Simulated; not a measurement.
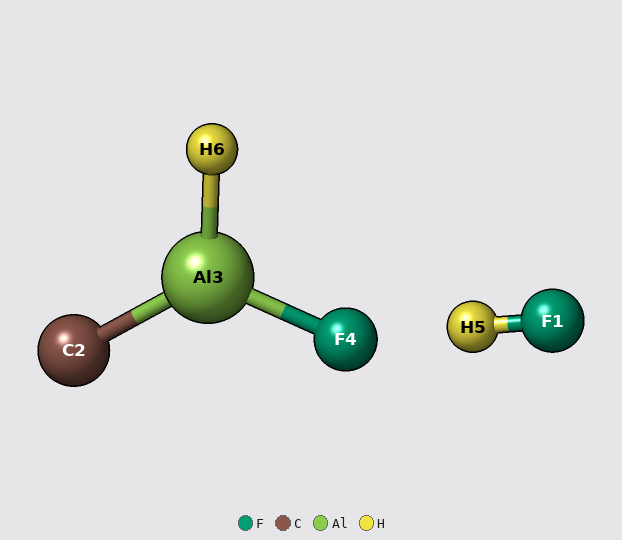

Atoms carry their numbers in the input. Charge −1, singlet. The geometry was computed by an optimisation with PBE0-D4/def2-TZVPD. No frequency run is at hand to confirm it as a minimum.

> Describe the coordination of atom 3.

Al3 has 3 neighbours (C2 at 1.92, F4 at 1.73, H6 at 1.61 Å); the arrangement is trigonal planar.

Cost: the PBE0-D4/def2-TZVPD run behind this (6 atoms in its input) took 39 s of wall time on 2 threads of Arm Neoverse V1. The host was shared with other jobs. The program was a development build.
